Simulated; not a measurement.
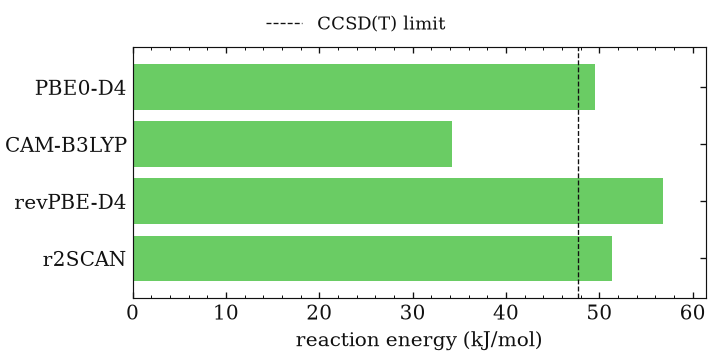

Electronic reaction energy of BSiNH₄S (S[SiH]1BN1) + H₂ ([H][H]) → BSiNH₄ (B1N[SiH2]1) + H₂S (S) (SMILES in brackets) at several levels (functionals in def2-TZVPP unless a basis is named), isolated molecules at PBE0-D4 triple-zeta geometries, minima by their frequencies, no zero-point or thermal terms. The line is frozen-core CCSD(T) at the basis limit (MP2 extrapolated from triple and quadruple zeta, plus CCSD(T) less MP2 in a smaller set). No dispersion term is added to CAM-B3LYP and r2SCAN. The limit lies 4.8 kJ/mol from CCSD(T)/def2-TZVPP, so the line itself is uncertain by a part of that.

Question: What range do the values span, the line included?

Answer: From 34.2 kJ/mol (CAM-B3LYP) to 56.9 kJ/mol (revPBE-D4).

Question: Give the values.

Answer:
| level | kJ/mol | less CCSD(T) limit |
| --- | --- | --- |
| PBE0-D4 | 49.5 | 1.8 |
| CAM-B3LYP | 34.2 | −13.5 |
| revPBE-D4 | 56.9 | 9.2 |
| r2SCAN | 51.4 | 3.7 |
| CCSD(T) limit | 47.7 | 0.0 |
